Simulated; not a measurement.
The Po³⁺ ion in the configuration [Xe] 4f14 5d10 6s2 7s1. The calculation used the in-house radial solver at this level: Dirac Kohn-Sham, PBE, spin-unpolarised, spherical densities, point nucleus.

```
Z 84
configuration [Hg] 7s1
relativity Dirac
functional pbe,pbe
spin unpolarised
j_filling energy
nucleus point
c 137.035999084
```

Wanted: the electron density ρ(r) on a logarithmic scale.

The density falls from 1.5×10⁶ electrons/bohr³ at the inner end (r = 0.00060 bohr) to 0.001 at r = 4.71 bohr, a common measure of the size of an atom or ion. The highest occupied orbital, 7s (⟨r⟩ = 4.02 bohr, −18.7 eV), is also the most diffuse and sets the fall-off far out: over the last part drawn ln ρ falls by 1.7 per bohr, against 2√(−2ε) = 2.3 for the pure exponential. The steps in the slope mark the shells; the radial density has its minima at 0.021, 0.085 and 0.24 bohr.

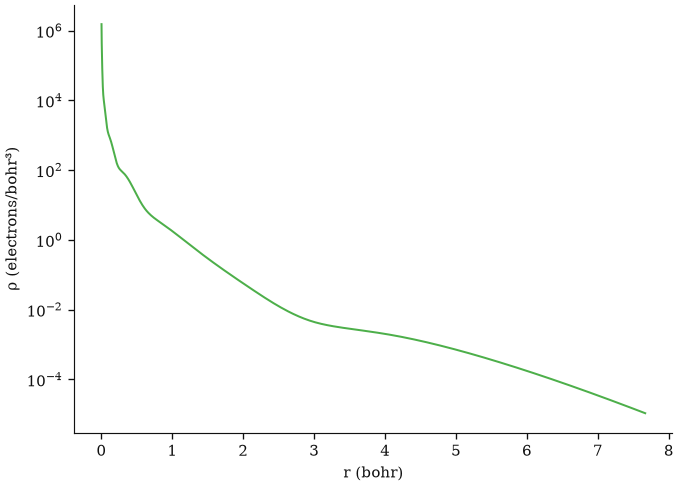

Timing: the run behind this needed 0.15 s (wall time) on one thread (processor not recorded).
